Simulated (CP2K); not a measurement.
# Near-edge X-ray absorption of imidazole monohydrate by TDDFT, part 2 of 2

Aim: the absorption lines of gas-phase imidazole monohydrate (N K edge), atom by atom, and how they depend on functional, basis and the core-level correction.

CP2K 2026.2; core excitations of imidazole monohydrate by linear-response TDDFT with core-valence separation.

So far. Step 2 (Relaxing the start structure): The optimisation converged. Bond lengths (Å): C1–C2 1.377, C1–N5 1.383, C2–N3 1.383, N3–C4 1.369, C4–N5 1.325, C–H 1.083 to 1.085, N–H 1.014, O–H 0.970 to 0.992. Step 4 (GW2X correction, N K edge): Against PBEh(45%) in aug-cc-pVDZ, the leading lines move by +4.96 eV (N3, to 403.19) and +4.79 eV (N5, to 400.70).

### 5. Another functional, N K edge

Level of this step: core excitations by linear-response TDDFT with core-valence separation, all-electron GAPW, PBE (CP2K).

Changed: functional from PBEh(45%) to PBE.

The input, run.inp:

```
&GLOBAL
  PROJECT mol
  RUN_TYPE ENERGY
  PRINT_LEVEL LOW
  PREFERRED_DIAG_LIBRARY SCALAPACK
&END GLOBAL
&FORCE_EVAL
  &DFT
    BASIS_SET_FILE_NAME EMSL_BASIS_SETS
    POTENTIAL_FILE_NAME POTENTIAL
    AUTO_BASIS RI_XAS MEDIUM
    CHARGE 0
    &MGRID
      CUTOFF 300
      REL_CUTOFF 50
      NGRIDS 5
    &END MGRID
    &QS
      METHOD GAPW
    &END QS
    &POISSON
      PERIODIC NONE
      PSOLVER WAVELET
    &END POISSON
    &SCF
      SCF_GUESS ATOMIC
      EPS_SCF 1.0E-07
      MAX_SCF 60
    &END SCF
    &XC
      &XC_FUNCTIONAL
        &PBE
        &END PBE
      &END XC_FUNCTIONAL
    &END XC
    &XAS_TDP
      &DONOR_STATES
        DEFINE_EXCITED BY_INDEX
        ATOM_LIST 3 5
        STATE_TYPES 1s 1s
        N_SEARCH 6
        LOCALIZE
      &END DONOR_STATES
      TAMM_DANCOFF T
      N_EXCITED 24
      GRID N 150 200
      &KERNEL
        RI_REGION 3
        &XC_FUNCTIONAL
          &PBE
          &END PBE
        &END XC_FUNCTIONAL
      &END KERNEL
    &END XAS_TDP
    &LOCALIZE
    &END LOCALIZE
  &END DFT
  &SUBSYS
    &CELL
      ABC 15 15 15
      PERIODIC NONE
    &END CELL
    &TOPOLOGY
      &CENTER_COORDINATES
      &END CENTER_COORDINATES
    &END TOPOLOGY
    &COORD
      C    -0.561488   -0.872872   -0.539992
      C    -0.250760   -0.437179   -1.808250
      N     0.473518    0.726306   -1.624286
      C     0.576031    0.943359   -0.276829
      N    -0.046108   -0.006462    0.406841
      O     0.112269   -0.442492    3.239034
      H    -1.113959   -1.759800   -0.250443
      H    -0.470709   -0.829281   -2.793357
      H     0.869430    1.304746   -2.357207
      H     1.112103    1.785388    0.147422
      H    -0.733328   -0.126600    3.594726
      H     0.033001   -0.285114    2.262340
    &END COORD
    &KIND C
      BASIS_SET aug-cc-pVDZ
      POTENTIAL ALL
    &END KIND
    &KIND N
      BASIS_SET aug-cc-pVDZ
      POTENTIAL ALL
    &END KIND
    &KIND O
      BASIS_SET aug-cc-pVDZ
      POTENTIAL ALL
    &END KIND
    &KIND H
      BASIS_SET aug-cc-pVDZ
      POTENTIAL ALL
    &END KIND
  &END SUBSYS
&END FORCE_EVAL
```

Command:

```console
$ OMP_NUM_THREADS=2 cp2k.psmp -i run.inp -o run.out
```

Numbers of over 12 decimals in the logs are rounded to 6 here.

What it wrote:

```text
 [... SCF ...]
 Total energy:                                              -302.352480
 [...]
  # Start of calculations for donor state of type 1s for atom   3 of kind N
    The following localized MO(s) have been associated with the donor state(s)
    based on the overlap with the components of a minimal STO basis:
                                             Spin   MO index     overlap(sum)
                                                1          2          0.98815
[...]
Mulliken population analysis retricted to the associated MO(s) yields:
                                                  Spin  MO index     charge
                                                     1         3      0.988
    Calculations done:
    First singlet XAS excitation energy (eV):                380.175673
  !===========================================================================!
  !     End of TDDFPT driven X-rays absorption spectroscopy calculations      !
  !===========================================================================!
 ENERGY| Total FORCE_EVAL ( QS ) energy [hartree]           -302.352480
```

Elapsed: 78 s, on 2 threads of Arm Neoverse V1, shared host; peak memory 1.7 GiB; 2 min of CPU time.

For N3 and N5 the rule picks another line of the list in the two runs, so no shift is given.

### 6. Another basis, N K edge

Changed: basis from aug-cc-pVDZ to 6-311G**.

The input, run.inp:

```
&GLOBAL
  PROJECT mol
  RUN_TYPE ENERGY
  PRINT_LEVEL LOW
  PREFERRED_DIAG_LIBRARY SCALAPACK
&END GLOBAL
&FORCE_EVAL
  &DFT
    BASIS_SET_FILE_NAME EMSL_BASIS_SETS
    POTENTIAL_FILE_NAME POTENTIAL
    AUTO_BASIS RI_XAS MEDIUM
    CHARGE 0
    &MGRID
      CUTOFF 300
      REL_CUTOFF 50
      NGRIDS 5
    &END MGRID
    &QS
      METHOD GAPW
    &END QS
    &POISSON
      PERIODIC NONE
      PSOLVER WAVELET
    &END POISSON
    &SCF
      SCF_GUESS ATOMIC
      EPS_SCF 1.0E-07
      MAX_SCF 60
    &END SCF
    &XC
      &XC_FUNCTIONAL
        &HYB_GGA_XC_PBEH
          _BETA 0.45
        &END HYB_GGA_XC_PBEH
      &END XC_FUNCTIONAL
      &HF
        FRACTION 0.45
        &MEMORY
          MAX_MEMORY 4800
        &END MEMORY
      &END HF
    &END XC
    &XAS_TDP
      &DONOR_STATES
        DEFINE_EXCITED BY_INDEX
        ATOM_LIST 3 5
        STATE_TYPES 1s 1s
        N_SEARCH 6
        LOCALIZE
      &END DONOR_STATES
      TAMM_DANCOFF T
      N_EXCITED 24
      GRID N 150 200
      &KERNEL
        RI_REGION 3
        &XC_FUNCTIONAL
          &HYB_GGA_XC_PBEH
            _BETA 0.45
          &END HYB_GGA_XC_PBEH
        &END XC_FUNCTIONAL
        &EXACT_EXCHANGE
          FRACTION 0.45
        &END EXACT_EXCHANGE
      &END KERNEL
    &END XAS_TDP
    &LOCALIZE
    &END LOCALIZE
  &END DFT
  &SUBSYS
    &CELL
      ABC 15 15 15
      PERIODIC NONE
    &END CELL
    &TOPOLOGY
      &CENTER_COORDINATES
      &END CENTER_COORDINATES
    &END TOPOLOGY
    &COORD
      C    -0.561488   -0.872872   -0.539992
      C    -0.250760   -0.437179   -1.808250
      N     0.473518    0.726306   -1.624286
      C     0.576031    0.943359   -0.276829
      N    -0.046108   -0.006462    0.406841
      O     0.112269   -0.442492    3.239034
      H    -1.113959   -1.759800   -0.250443
      H    -0.470709   -0.829281   -2.793357
      H     0.869430    1.304746   -2.357207
      H     1.112103    1.785388    0.147422
      H    -0.733328   -0.126600    3.594726
      H     0.033001   -0.285114    2.262340
    &END COORD
    &KIND C
      BASIS_SET 6-311G**
      POTENTIAL ALL
    &END KIND
    &KIND N
      BASIS_SET 6-311G**
      POTENTIAL ALL
    &END KIND
    &KIND O
      BASIS_SET 6-311G**
      POTENTIAL ALL
    &END KIND
    &KIND H
      BASIS_SET 6-311G**
      POTENTIAL ALL
    &END KIND
  &END SUBSYS
&END FORCE_EVAL
```

What it wrote:

```text
 [... SCF ...]
 Total energy:                                              -302.399116
 [...]
  # Start of calculations for donor state of type 1s for atom   3 of kind N
    The following localized MO(s) have been associated with the donor state(s)
    based on the overlap with the components of a minimal STO basis:
                                             Spin   MO index     overlap(sum)
                                                1          2          0.99920
[...]
Mulliken population analysis retricted to the associated MO(s) yields:
                                                  Spin  MO index     charge
                                                     1         3      0.999
    Calculations done:
    First singlet XAS excitation energy (eV):                395.483692
  !===========================================================================!
  !     End of TDDFPT driven X-rays absorption spectroscopy calculations      !
  !===========================================================================!
 ENERGY| Total FORCE_EVAL ( QS ) energy [hartree]           -302.399116
```

The job ended after 64 s (2 threads; peak memory 1.8 GiB; 1.7 min of CPU time).

Against PBEh(45%) in aug-cc-pVDZ, the leading lines move by -0.34 eV (N3, to 397.89) and -0.43 eV (N5, to 395.48). The next line of N3 over the strength cut lies 1.40 eV higher, against 1.14.

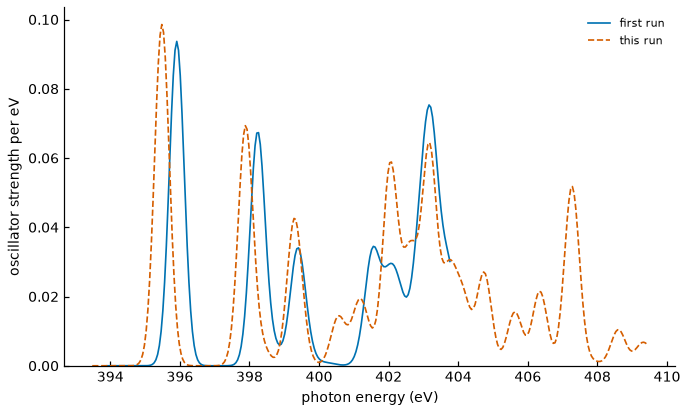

This run beside the first.

### 7. The N K edge level by level

| level | exact exchange (%) | N3 (eV) | N5 (eV) |
| --- | --- | --- | --- |
| PBE | 0 | 382.38* | 381.27* |
| PBEh(45%) | 45 | 398.23 | 395.91 |
| PBEh(45%) + GW2X | 45 | 403.19 | 400.70 |

Leading lines; a star marks one with a weaker line over the strength cut below it.

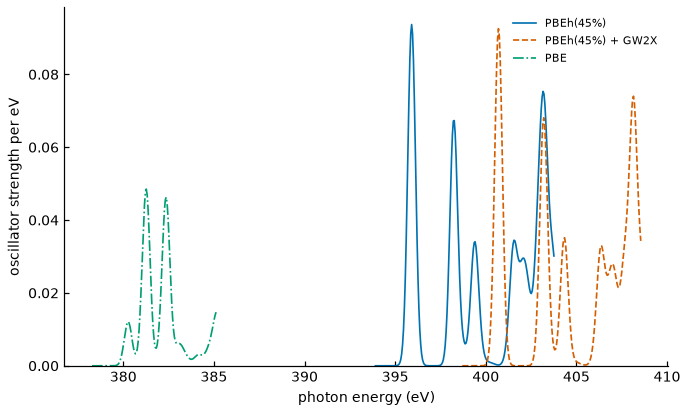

The spectrum at each level.

### 8. What came out

```yaml
n_1s_ionisation_energy_pbeh_45_gw2x: N3 407.59 and N5 405.46 eV
n_k_edge_leading_lines_pbeh_45_gw2x: N3 403.19 eV and N5 400.70 eV
```

**Reading.** At PBEh(45%) + GW2X the leading lines run from N5 (bonded to 2 C, takes 1 H bond) to N3 (bonded to 2 C and H) over 2.49 eV. Lines are vertical, at one geometry, with no vibrational structure. GW2X ionisation energies and lines can be off by 1 to 2 eV either way, and a good line position may hide errors that cancel. These values hold no scalar relativity, about 0.2 eV for N 1s. Rydberg lines, and the discretised continuum above threshold, depend on the basis and the box. This is one low-energy arrangement of the cluster, relaxed without a dispersion correction; others exist.

[Banner, clock and machine lines of the logs are left out without a mark of their own.]

[Logs are printed without paths, hosts, clocks, repeated set-up lines and the standing remarks that a program may print on its own settings, such as how far it seeks lower states.]

[Hosts, paths, dates, database ids (printed as entryN), source tags and the programs' standing remarks are cut or masked in the printed files.]
